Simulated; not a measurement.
# Layer-resolved density of states of Si/Pb(110)

The density of states of Si/Pb(110), projected onto the atoms of each layer (PBE, 3 × 5 k-points in the plane). Symbols along the top name the layers, the dashed line is the Fermi level. The brightest or darkest 1 % of values share one colour.

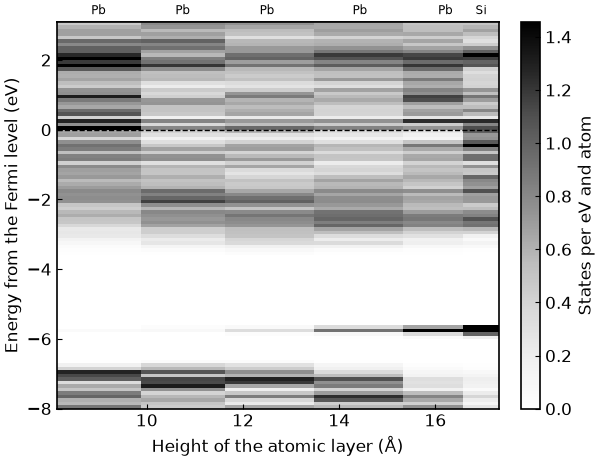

Within 1 eV of the Fermi level several layers, among them the Pb one at 9.0 Å, have the most states, 0.82 per eV and atom, and the Pb layer at 14.4 Å the fewest, 0.45. There is one Si atom to 34.7 Å² of surface. Si sits on the upper face alone. The lower face is bare. Only some of the empty bands were computed, so the map stops below the last of them and may lack states near its top. Spin–orbit coupling is left out.

Measured cost: 5 min on 4 threads of Arm Neoverse V1, shared host (relaxation of atoms and DOS, PBE, SiPb10, 22 atoms, k-mesh 3×5×1, cutoff 420 eV).
